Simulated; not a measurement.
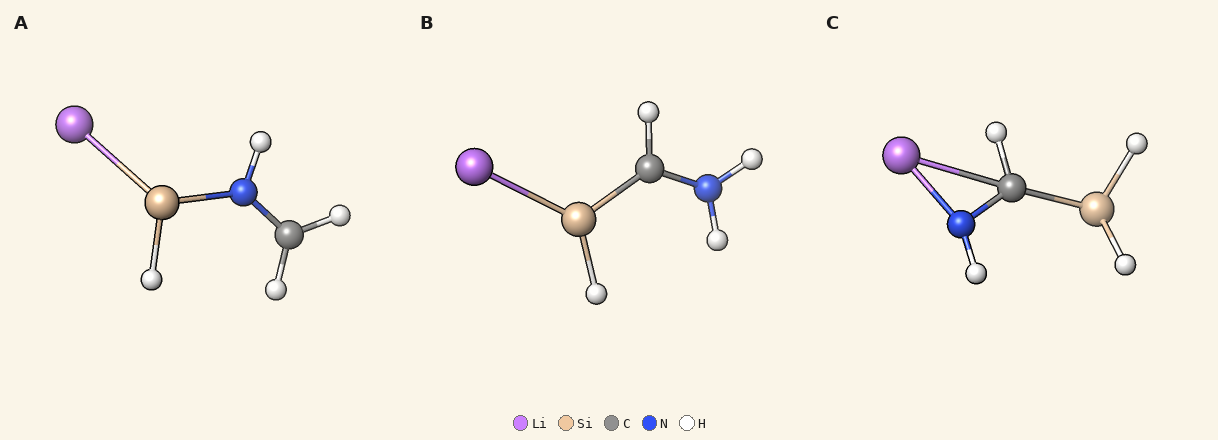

3 stationary structures of one formula. Geometries: PBE0-D4/def2-TZVP. Electronic energies: ωB97M-V/def2-TZVPP, without zero-point energy. No frequency run is at hand to confirm each as a minimum. Each is one conformer, not always the lowest.

Question: Which structure is the most stable?

Answer: C is lowest (C1); B lies 35.5 kJ/mol above it (C1), A lies 86.3 kJ/mol above it (C1).

Timing: 3 timed runs behind this (wB97M-V/def2-TZVPP; inputs of 8 atoms) took 9 to 9.5 s of wall time each, on 2 threads of Arm Neoverse V1. The hosts were shared, so the times are rough. The program was a development build.
